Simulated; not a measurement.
**Geometry relaxation, with input and output: LaCuSeO (part 1 of 3)**

System: LaCuSeO (P1, 32 atoms in the cell).
Method: DFT PBEsol, scalar-relativistic, plane waves, PAW, no spin polarisation.

The structure was built on a prototype by a generator; it need not be a known phase. It belongs to a series of runs on one base structure; here: the perfect supercell shaken and relaxed.

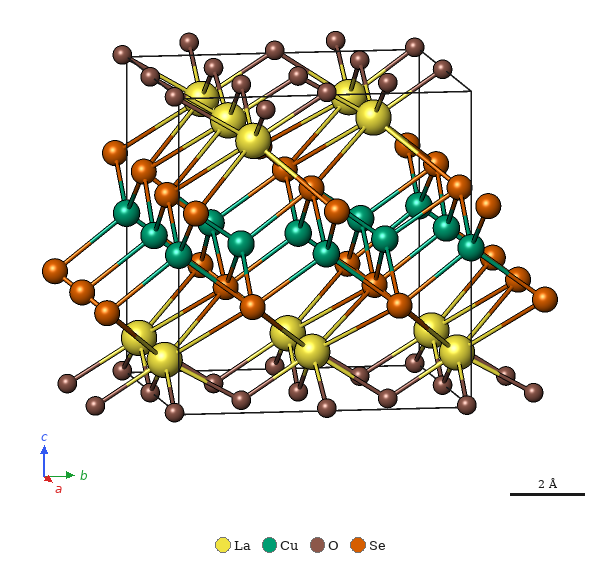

*The structure as given in the input (ball-and-stick view of the cell of the calculation, seen slightly off an axis; bonded neighbours outside the cell are drawn too). An atom can appear more than once, as a periodic image.*

## The input
```yaml
crystal:
  lattice:
    - [0.0, 8.034499265, 0.0]
    - [8.034499265, 0.0, 0.0]
    - [0.0, 0.0, -8.6334073686]
  atoms:
    - { symbol: La, position: [0.0031699166, 0.2540040822, 0.8612189425] }
    - { symbol: La, position: [0.4974576162, 0.2580012774, 0.8589697839] }
    - { symbol: La, position: [0.0053854499, 0.758705153, 0.8551751637] }
    - { symbol: La, position: [0.5007215797, 0.7544823365, 0.8563948867] }
    - { symbol: La, position: [0.2564742651, -0.0037330735, 0.1440986211] }
    - { symbol: La, position: [0.7481378161, -0.00400092, 0.1395660693] }
    - { symbol: La, position: [0.2586920176, 0.5046055369, 0.1472056938] }
    - { symbol: La, position: [0.749578445, 0.5005206536, 0.1537743967] }
    - { symbol: Cu, position: [0.5086214198, 0.4956487505, 0.4976764678] }
    - { symbol: Cu, position: [-0.0065815006, 0.5054447615, 0.4964122527] }
    - { symbol: Cu, position: [0.5064631379, 0.0029805499, 0.5015371446] }
    - { symbol: Cu, position: [-0.0013070176, -0.0005357733, 0.5046621435] }
    - { symbol: Cu, position: [0.2504168869, 0.2436040883, 0.5015755192] }
    - { symbol: Cu, position: [0.7476787981, 0.2573837237, 0.5006487679] }
    - { symbol: Cu, position: [0.2475470483, 0.7559060811, 0.502523963] }
    - { symbol: Cu, position: [0.7389842578, 0.7509514748, 0.503226519] }
    - { symbol: O, position: [0.4978694041, -0.0086753168, 0.0032136425] }
    - { symbol: O, position: [-0.0004110629, -0.0150308353, 0.0065623104] }
    - { symbol: O, position: [0.505840821, 0.4959744677, -0.0051106337] }
    - { symbol: O, position: [-0.0057206062, 0.5070054159, 0.0076985118] }
    - { symbol: O, position: [0.2452915437, 0.2529673216, -0.0076977395] }
    - { symbol: O, position: [0.7484919493, 0.258109856, 0.0060123044] }
    - { symbol: O, position: [0.2510369998, 0.7517359525, 0.0045587561] }
    - { symbol: O, position: [0.7517891282, 0.7585694004, 0.0002687923] }
    - { symbol: Se, position: [0.5067327197, 0.2479104856, 0.3322690414] }
    - { symbol: Se, position: [-0.0012948214, 0.2523360407, 0.3343251279] }
    - { symbol: Se, position: [0.4987636307, 0.7586253772, 0.3260512837] }
    - { symbol: Se, position: [0.0068774818, 0.7532725143, 0.327875918] }
    - { symbol: Se, position: [0.252877262, 0.4953518343, 0.6652078174] }
    - { symbol: Se, position: [0.7498147683, 0.498311237, 0.6716048414] }
    - { symbol: Se, position: [0.2554887018, 0.0125245187, 0.6701005172] }
    - { symbol: Se, position: [0.75803907, 0.0029896954, 0.6631726894] }
basis:
  ecutwfc: 420
  xc_grid: 2
kpoints:
  mp_grid: { grid: [2, 2, 2], shift: [0.5, 0.5, 0.5] }
hamiltonian:
  xc: pbesol
scf:
  occupations: { method: gaussian, width: 0.02 }
output:
  forces: true
  stress: false
  eigenvalues: true
relax:
  adjacent_minimum: "off"
  f_tol: 0.03
  max_steps: 25
```

Command:
```bash
dft run input.yaml --threads 8 --pin off --max-ram 14336MiB --backend cpu --events-out ev --progress --plain --runs-dir out
```

## What the program printed
```
Engine: dft, aarch64-unknown-linux-gnu
Pseudopotentials: kind: paw
Pseudopotential: La, paw, valence charge 11, recommended cutoff 420 eV (normal), La.paw
Pseudopotential: Cu, paw, valence charge 19, recommended cutoff 420 eV (normal), Cu.paw
Pseudopotential: O, paw, valence charge 6, recommended cutoff 420 eV (normal), O.paw
Pseudopotential: Se, paw, valence charge 16, recommended cutoff 420 eV (normal), Se.paw
Functional definition: PBEsol
  exchange = pbesol_x
  correlation = pbesol_c
Crystal: 32 atoms, lattice volume = 557.314 Å³
Basis set: ecut = 420 eV, 10917 PW (Γ), exchange–correlation on 108×108×120 points (8 copies of the dense FFT grid, shifted against one another)
Bands: 250, of which v1, the nominal top of the filled ones, is band 208 counted from 1 (207 counted from 0)
Symmetry: 1 space group operations
Space group: P1 (ITA 1), of the structure as read, at distance tolerance 8.2e-5 Å
k-points: 4 of 8 (time reversal used)
Non-local potential: La, projectors of the file, l = 0: 3, l = 1: 2, l = 2: 2, l = 3: 3
Non-local potential: Cu, projectors of the file, l = 0: 3, l = 1: 2, l = 2: 3, l = 3: 1
Non-local potential: O, projectors of the file, l = 0: 2, l = 1: 2, l = 2: 1
Non-local potential: Se, projectors of the file, l = 0: 2, l = 1: 2, l = 2: 3, l = 3: 1
PAW form: soft (Blöchl's): semilocal exchange-correlation on the pseudo side does not see the compensation charge
PAW frozen core: La, regenerated for the run's functional, and the local potential with it (the file was generated under x = pbe(κ = 0.804, μ = 0.2195149727645171), c = pbe(β = 0.06672455060314922))
PAW frozen core: Cu, regenerated for the run's functional, and the local potential with it (the file was generated under x = pbe(κ = 0.804, μ = 0.2195149727645171), c = pbe(β = 0.06672455060314922))
PAW frozen core: O, regenerated for the run's functional, and the local potential with it (the file was generated under x = pbe(κ = 0.804, μ = 0.2195149727645171), c = pbe(β = 0.06672455060314922))
PAW frozen core: Se, regenerated for the run's functional, and the local potential with it (the file was generated under x = pbe(κ = 0.804, μ = 0.2195149727645171), c = pbe(β = 0.06672455060314922))
PAW one-centre angular grid: La, 590 points (default); XC on 64 Gauss nodes
PAW one-centre angular grid: Cu, 590 points (default); XC on 64 Gauss nodes
PAW one-centre angular grid: O, 110 points (default); XC on 64 Gauss nodes
PAW one-centre angular grid: Se, 590 points (default); XC on 64 Gauss nodes
Initial density: superposition of atomic densities (neutral atoms: chi_scale 0, normalization atom), corrected by the library's trained network
Initial wavefunctions: pseudopotential atomic-orbital guess
Functional: x = pbesol(κ = 0.804, μ = 0.12345679012345678), c = pbesol(β = 0.046)
SCF iter   1: F=—  HF=-149925.449567 eV  |F-HF|=—  |Δ(HF+E_count)|=         —  Δρ=1.25e-2  dr2=6.93e-1  ethr=1.77e-3  ⟨swp⟩=7.0  Hψ=4059  notcnv=0
preconditioner: auto → Resta (q_TF=auto, 2.599 Å⁻¹)  ε∞=7.7  [insulator: Δε(μ)=2.230 eV  Ē_g=9.691 eV  σ=0.020 eV  W_gap=1.00  n_scr=170 (ndim 8)  ℏωp=25.2 eV  f_vac=0.000  D(μ)=0.00/eV (n_scr^D=0)  ε∞_Penn≈7.7]
SCF iter   2: F=—  HF=-149925.329793 eV  |F-HF|=—  |Δ(HF+E_count)|=   1.20e-1  Δρ=6.07e-3  dr2=1.59e-1  ethr=1.67e-4  ⟨swp⟩=3.0  Hψ=2060  notcnv=0  defer=128
SCF iter   3: F=—  HF=-149925.298222 eV  |F-HF|=—  |Δ(HF+E_count)|=   3.16e-2  Δρ=3.43e-3  dr2=4.37e-2  ethr=3.82e-5  ⟨swp⟩=4.0  Hψ=1784  notcnv=0  defer=128
SCF iter   4: F=—  HF=-149925.292024 eV  |F-HF|=—  |Δ(HF+E_count)|=   6.20e-3  Δρ=1.15e-3  dr2=8.38e-3  ethr=1.05e-5  ⟨swp⟩=2.0  Hψ=1743  notcnv=0  defer=128
SCF iter   5: F=—  HF=-149925.291739 eV  |F-HF|=—  |Δ(HF+E_count)|=   2.85e-4  Δρ=3.54e-4  dr2=6.98e-4  ethr=2.02e-6  ⟨swp⟩=2.0  Hψ=1529  notcnv=0  defer=128
SCF iter   6: F=—  HF=-149925.291888 eV  |F-HF|=—  |Δ(HF+E_count)|=   1.49e-4  Δρ=3.07e-4  dr2=3.48e-4  ethr=1.68e-7  ⟨swp⟩=2.0  Hψ=1701  notcnv=0  defer=128
SCF iter   7: F=—  HF=-149925.291883 eV  |F-HF|=—  |Δ(HF+E_count)|=   4.80e-6  Δρ=2.07e-4  dr2=1.56e-4  ethr=8.37e-8  ⟨swp⟩=2.0  Hψ=1695  notcnv=0  defer=128
SCF iter   8: F=-149925.291849 eV  HF=-149925.291862 eV  |F-HF|=1.31e-5  |Δ(HF+E_count)|=   2.12e-5  Δρ=6.23e-5  dr2=1.55e-5  ethr=5.41e-9  ⟨swp⟩=10.0  Hψ=4893  notcnv=0
SCF 1 converged in 8 iterations: F = -149925.291849 eV  dr2 = 1.55e-5
  greatest PAW one-centre occupation: 1.000 electrons in one spin orbital (limit 2), on the Cu atom at site 14 (counted from 0), in its partial waves of l = 0
relax step   1: F+E_penalty+E_count = -149925.29184882 eV  Δ(F+E_penalty+E_count) = +0.000e0 eV  max|allowed force component| = 1.237e0 eV/Å  Δτ_max = 0.0000 Å  (8 SCF iters, dr2 threshold 2.25e-5 eV, accepted)
Initial density: handed on by an earlier stage of this run
Initial wavefunctions: those handed on with the density
iter 1 solved again at ethr=2.49e-4 eV; its pass at ethr=3.10e-3 eV (dr2=1.03e0 eV) is discarded
SCF iter   1: F=—  HF=-149925.766465 eV  |F-HF|=—  |Δ(HF+E_count)|=         —  Δρ=1.13e-2  dr2=1.02e0  ethr=2.49e-4  ⟨swp⟩=1.2  Hψ=3506  notcnv=0  defer=130
preconditioner: auto → Resta (q_TF=auto, 2.599 Å⁻¹)  ε∞=7.6  [insulator: Δε(μ)=2.256 eV  Ē_g=9.789 eV  σ=0.020 eV  W_gap=1.00  n_scr=170 (ndim 8)  ℏωp=25.2 eV  f_vac=0.000  D(μ)=0.00/eV (n_scr^D=0)  ε∞_Penn≈7.6]
SCF iter   2: F=—  HF=-149925.571950 eV  |F-HF|=—  |Δ(HF+E_count)|=   1.95e-1  Δρ=5.41e-3  dr2=2.29e-1  ethr=2.45e-4  ⟨swp⟩=3.8  Hψ=1460  notcnv=0  defer=130
SCF iter   3: F=—  HF=-149925.533134 eV  |F-HF|=—  |Δ(HF+E_count)|=   3.88e-2  Δρ=4.86e-3  dr2=1.15e-1  ethr=5.51e-5  ⟨swp⟩=3.5  Hψ=2070  notcnv=0  defer=128
SCF iter   4: F=—  HF=-149925.515046 eV  |F-HF|=—  |Δ(HF+E_count)|=   1.81e-2  Δρ=2.81e-3  dr2=3.39e-2  ethr=2.76e-5  ⟨swp⟩=3.2  Hψ=1781  notcnv=0  defer=128
SCF iter   5: F=—  HF=-149925.509024 eV  |F-HF|=—  |Δ(HF+E_count)|=   6.02e-3  Δρ=6.76e-4  dr2=3.26e-3  ethr=8.15e-6  ⟨swp⟩=2.0  Hψ=1844  notcnv=0  defer=128
SCF iter   6: F=—  HF=-149925.508452 eV  |F-HF|=—  |Δ(HF+E_count)|=   5.71e-4  Δρ=2.43e-4  dr2=3.20e-4  ethr=7.83e-7  ⟨swp⟩=2.0  Hψ=1378  notcnv=0  defer=128
SCF iter   7: F=—  HF=-149925.508439 eV  |F-HF|=—  |Δ(HF+E_count)|=   1.34e-5  Δρ=2.42e-4  dr2=2.31e-4  ethr=7.70e-8  ⟨swp⟩=2.0  Hψ=1704  notcnv=0  defer=128
SCF iter   8: F=-149925.508378 eV  HF=-149925.508412 eV  |F-HF|=3.41e-5  |Δ(HF+E_count)|=   2.67e-5  Δρ=9.81e-5  dr2=4.53e-5  ethr=2.30e-8  ⟨swp⟩=11.2  Hψ=6024  notcnv=0
SCF 2 converged in 8 iterations: F = -149925.508378 eV  dr2 = 4.53e-5
  greatest PAW one-centre occupation: 1.000 electrons in one spin orbital (limit 2), on the Cu atom at site 9 (counted from 0), in its partial waves of l = 0
relax step   2: F+E_penalty+E_count = -149925.50837803 eV  Δ(F+E_penalty+E_count) = -2.165e-1 eV  max|allowed force component| = 1.367e0 eV/Å  Δτ_max = 0.1926 Å  (8 SCF iters, dr2 threshold 9.56e-5 eV, accepted)
SCF iter   1: F=—  HF=-149926.003280 eV  |F-HF|=—  |Δ(HF+E_count)|=         —  Δρ=7.40e-3  dr2=4.05e-1  ethr=8.98e-4  ⟨swp⟩=6.2  Hψ=2211  notcnv=0  defer=120
preconditioner: auto → Resta (q_TF=auto, 2.599 Å⁻¹)  ε∞=7.6  [insulator: Δε(μ)=2.376 eV  Ē_g=9.814 eV  σ=0.020 eV  W_gap=1.00  n_scr=170 (ndim 8)  ℏωp=25.2 eV  f_vac=0.000  D(μ)=0.00/eV (n_scr^D=0)  ε∞_Penn≈7.6]
SCF iter   2: F=—  HF=-149925.925770 eV  |F-HF|=—  |Δ(HF+E_count)|=   7.75e-2  Δρ=3.42e-3  dr2=8.68e-2  ethr=9.74e-5  ⟨swp⟩=2.0  Hψ=1612  notcnv=0  defer=120
SCF iter   3: F=—  HF=-149925.907040 eV  |F-HF|=—  |Δ(HF+E_count)|=   1.87e-2  Δρ=2.24e-3  dr2=3.13e-2  ethr=2.09e-5  ⟨swp⟩=3.0  Hψ=1461  notcnv=0  defer=120
SCF iter   4: F=—  HF=-149925.902795 eV  |F-HF|=—  |Δ(HF+E_count)|=   4.24e-3  Δρ=1.90e-3  dr2=1.42e-2  ethr=7.53e-6  ⟨swp⟩=2.0  Hψ=1880  notcnv=0  defer=120
SCF iter   5: F=—  HF=-149925.899996 eV  |F-HF|=—  |Δ(HF+E_count)|=   2.80e-3  Δρ=3.92e-4  dr2=8.70e-4  ethr=3.42e-6  ⟨swp⟩=2.0  Hψ=1744  notcnv=0  defer=120
SCF iter   6: F=—  HF=-149925.899868 eV  |F-HF|=—  |Δ(HF+E_count)|=   1.28e-4  Δρ=2.04e-4  dr2=1.71e-4  ethr=2.09e-7  ⟨swp⟩=2.0  Hψ=1308  notcnv=0  defer=120
SCF iter   7: F=—  HF=-149925.899844 eV  |F-HF|=—  |Δ(HF+E_count)|=   2.37e-5  Δρ=1.27e-4  dr2=6.56e-5  ethr=2.40e-8  ⟨swp⟩=12.0  Hψ=5262  notcnv=0
SCF iter   8: F=-149925.899833 eV  HF=-149925.899839 eV  |F-HF|=6.17e-6  |Δ(HF+E_count)|=   5.27e-6  Δρ=4.83e-5  dr2=1.01e-5  ethr=1.58e-8  ⟨swp⟩=5.0  Hψ=3260  notcnv=0
SCF 3 converged in 8 iterations: F = -149925.899833 eV  dr2 = 1.01e-5
  greatest PAW one-centre occupation: 1.000 electrons in one spin orbital (limit 2), on the Cu atom at site 15 (counted from 0), in its partial waves of l = 0
relax step   3: F+E_penalty+E_count = -149925.89983275 eV  Δ(F+E_penalty+E_count) = -3.915e-1 eV  max|allowed force component| = 3.064e-2 eV/Å  Δτ_max = 0.1148 Å  (8 SCF iters, dr2 threshold 1.00e-4 eV, accepted)
iter 1 solved again at ethr=2.44e-9 eV; its pass at ethr=3.10e-3 eV (dr2=1.02e-5 eV) is discarded
SCF iter   1: F=—  HF=-149925.900029 eV  |F-HF|=—  |Δ(HF+E_count)|=         —  Δρ=4.84e-5  dr2=1.02e-5  ethr=2.44e-9  ⟨swp⟩=1.0  Hψ=2336  notcnv=0
preconditioner: auto → Resta (q_TF=auto, 2.599 Å⁻¹)  ε∞=7.6  [insulator: Δε(μ)=2.374 eV  Ē_g=9.809 eV  σ=0.020 eV  W_gap=1.00  n_scr=170 (ndim 8)  ℏωp=25.2 eV  f_vac=0.000  D(μ)=0.00/eV (n_scr^D=0)  ε∞_Penn≈7.6]
SCF iter   2: F=—  HF=-149925.899840 eV  |F-HF|=—  |Δ(HF+E_count)|=   1.89e-4  Δρ=4.43e-5  dr2=8.17e-6  ethr=2.44e-9  ⟨swp⟩=2.0  Hψ=1704  notcnv=0
SCF iter   3: F=—  HF=-149925.899839 eV  |F-HF|=—  |Δ(HF+E_count)|=   1.15e-6  Δρ=1.92e-5  dr2=2.26e-6  ethr=1.96e-9  ⟨swp⟩=2.0  Hψ=1712  notcnv=0
SCF iter   4: F=—  HF=-149925.899839 eV  |F-HF|=—  |Δ(HF+E_count)|=   4.18e-7  Δρ=8.76e-6  dr2=4.91e-7  ethr=5.44e-10  ⟨swp⟩=2.0  Hψ=1228  notcnv=0
SCF iter   5: F=-149925.899839 eV  HF=-149925.899839 eV  |F-HF|=9.68e-8  |Δ(HF+E_count)|=   1.66e-8  Δρ=4.35e-6  dr2=9.72e-8  ethr=2.40e-11  ⟨swp⟩=5.2  Hψ=3985  notcnv=0
SCF 4 converged in 5 iterations: F = -149925.899839 eV  dr2 = 9.72e-8
relax step   4: F+E_penalty+E_count = -149925.89983920 eV  Δ(F+E_penalty+E_count) = -6.452e-6 eV  max|allowed force component| = 3.064e-2 eV/Å  Δτ_max = 0.0000 Å  (5 SCF iters, accepted)
SCF iter   1: F=—  HF=-149925.902251 eV  |F-HF|=—  |Δ(HF+E_count)|=         —  Δρ=9.77e-4  dr2=3.08e-3  ethr=2.71e-5  ⟨swp⟩=3.0  Hψ=1684  notcnv=0  defer=120
preconditioner: auto → Resta (q_TF=auto, 2.599 Å⁻¹)  ε∞=7.6  [insulator: Δε(μ)=2.379 eV  Ē_g=9.809 eV  σ=0.020 eV  W_gap=1.00  n_scr=170 (ndim 8)  ℏωp=25.2 eV  f_vac=0.000  D(μ)=0.00/eV (n_scr^D=0)  ε∞_Penn≈7.6]
SCF iter   2: F=—  HF=-149925.901490 eV  |F-HF|=—  |Δ(HF+E_count)|=   7.62e-4  Δρ=5.05e-4  dr2=8.76e-4  ethr=7.40e-7  ⟨swp⟩=2.0  Hψ=1501  notcnv=0  defer=120
SCF iter   3: F=—  HF=-149925.901406 eV  |F-HF|=—  |Δ(HF+E_count)|=   8.38e-5  Δρ=4.79e-4  dr2=8.26e-4  ethr=2.11e-7  ⟨swp⟩=2.0  Hψ=1712  notcnv=0  defer=120
SCF iter   4: F=—  HF=-149925.901219 eV  |F-HF|=—  |Δ(HF+E_count)|=   1.87e-4  Δρ=7.43e-5  dr2=3.04e-5  ethr=1.99e-7  ⟨swp⟩=2.0  Hψ=1688  notcnv=0  defer=120
SCF iter   5: F=—  HF=-149925.901395 eV  |F-HF|=—  |Δ(HF+E_count)|=   1.76e-4  Δρ=5.19e-5  dr2=1.17e-5  ethr=7.30e-9  ⟨swp⟩=2.0  Hψ=1264  notcnv=0  defer=120
SCF iter   6: F=—  HF=-149925.901392 eV  |F-HF|=—  |Δ(HF+E_count)|=   2.13e-6  Δρ=2.49e-5  dr2=2.45e-6  ethr=2.82e-9  ⟨swp⟩=2.0  Hψ=1712  notcnv=0  defer=120
SCF iter   7: F=—  HF=-149925.901392 eV  |F-HF|=—  |Δ(HF+E_count)|=   4.58e-7  Δρ=7.28e-6  dr2=2.89e-7  ethr=5.89e-10  ⟨swp⟩=2.0  Hψ=1700  notcnv=0  defer=120
SCF iter   8: F=-149925.901392 eV  HF=-149925.901392 eV  |F-HF|=1.63e-9  |Δ(HF+E_count)|=   1.06e-7  Δρ=3.19e-6  dr2=5.56e-8  ethr=2.40e-11  ⟨swp⟩=10.0  Hψ=4543  notcnv=0
SCF 5 converged in 8 iterations: F = -149925.901392 eV  dr2 = 5.56e-8
relax step   5: F+E_penalty+E_count = -149925.90139214 eV  Δ(F+E_penalty+E_count) = -1.553e-3 eV  max|allowed force component| = 3.366e-3 eV/Å  Δτ_max = 0.0185 Å  (8 SCF iters, accepted)
```

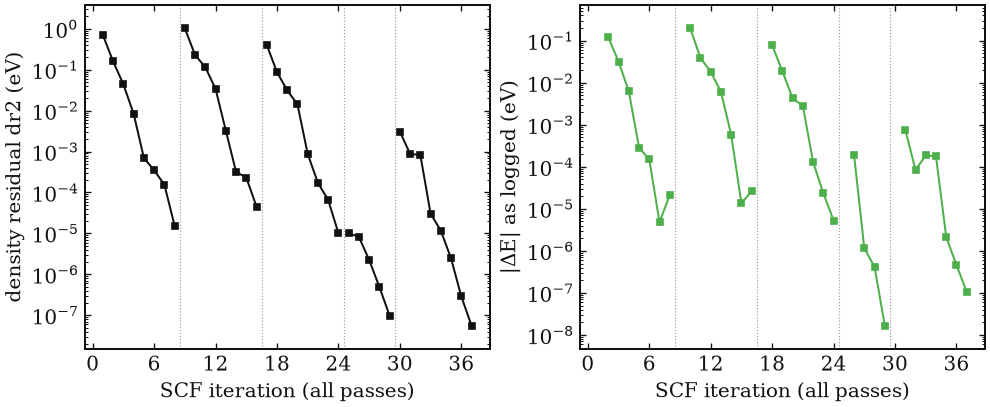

*Convergence of the self-consistent field: density residual dr2 and size of the energy change against the SCF iteration. The dotted lines part the SCF passes of the relaxation: geometry steps, rejected trials and re-solves on a re-selected basis.*

The 5 passes take 5 to 8 iterations each, 37 in all.

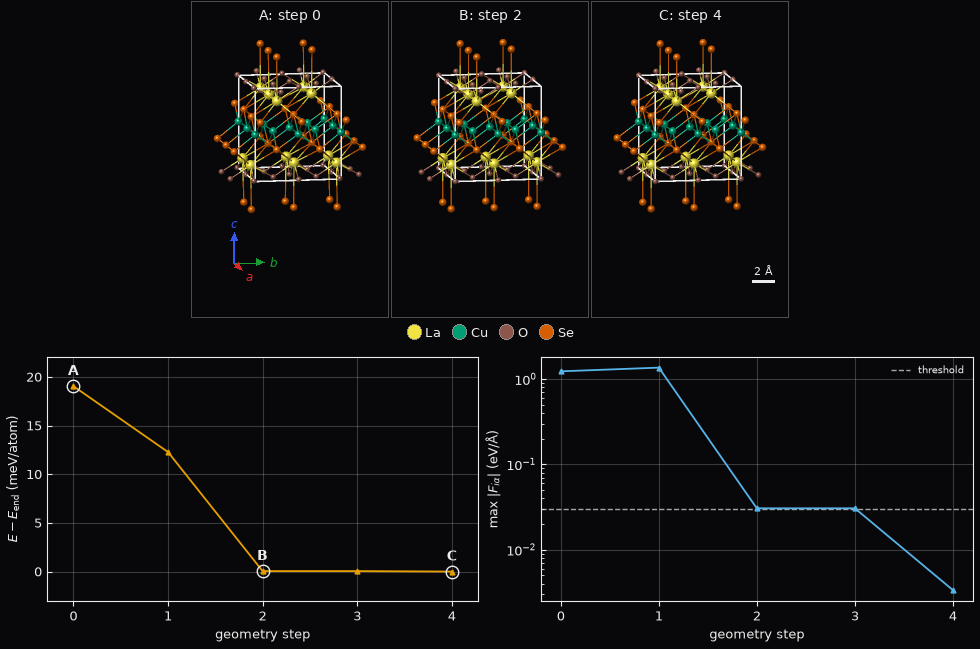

*Frames of the relaxation (ball-and-stick view of the cell of the calculation, with bonded neighbours outside it, seen slightly off an axis) above the curves, on which the letters mark them (the first geometry is step 0 here and step 1 in the log).*

Time and hardware: the PBEsol relaxation behind this (32 atoms in its input) took 88 s of wall time on 8 threads of Arm Neoverse V2, with a peak memory of 2.9 GiB. The host was shared, so the time is rough. The program was a development build.
